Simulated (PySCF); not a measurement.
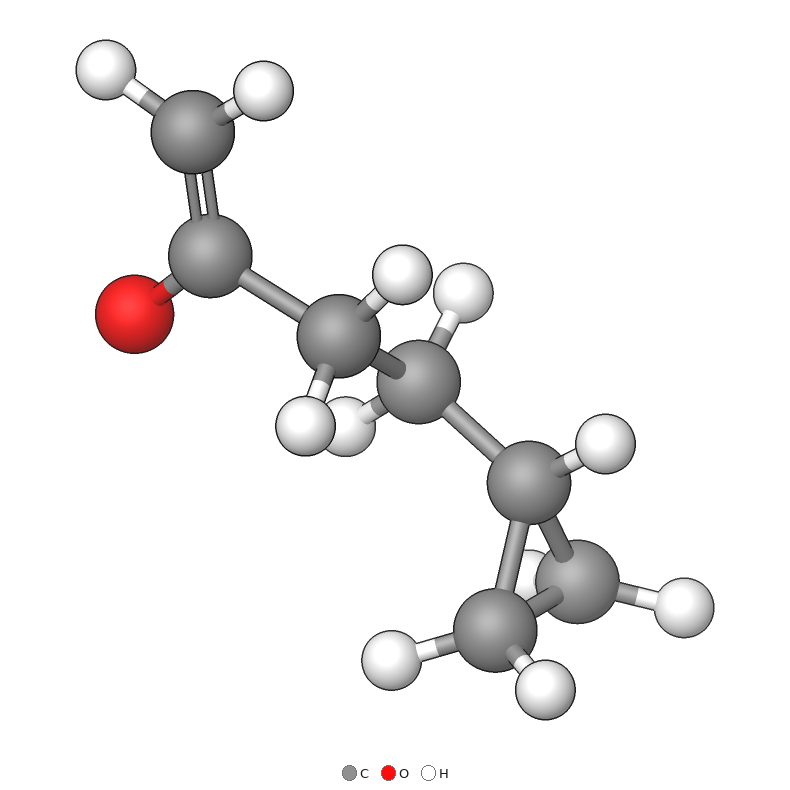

The species has charge −1 and is a spin singlet. Computed geometry: GFN2-xTB optimisation. No frequency run is at hand to confirm it as a minimum. Properties computed with PBE0/def2-SVPD, gas phase (PySCF 2.14.0).

**Estimate the mean static polarisability.**

101.2 bohr³.

Cost: the TDDFT PBE0/def2-SVPD run behind this (19 atoms in its input) took 43 s of wall time on one thread of Intel Xeon Platinum 8488C, with a peak memory of 0.98 GiB. The host was shared with other jobs, which can slow a run.
